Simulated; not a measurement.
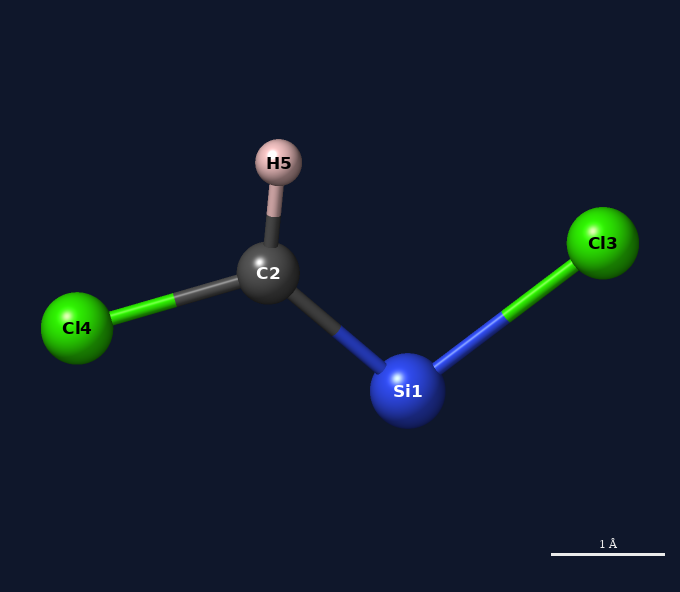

Orthographic view with a scale bar. State: charge −1, singlet. The geometry was computed by an optimisation with PBE0-D4/def2-TZVPD. No frequency run is at hand to confirm it as a minimum.

Reconstruct the coordinates (Å) as seen: x to the right, y up, z towards the viewer, origin at the mean of the atomic positions.

```xyz
5
CHCl2Si
Si   0.72  -0.99  -0.56
C   -0.52   0.06   0.09
Cl   2.46   0.32  -0.15
Cl  -2.23  -0.43   0.07
H   -0.43   1.04   0.54
```

Cost: the PBE0-D4/def2-TZVPD run behind this (5 atoms in its input) took 90 s of wall time on 2 threads of Arm Neoverse V1. The host was shared with other jobs. The program was a development build.
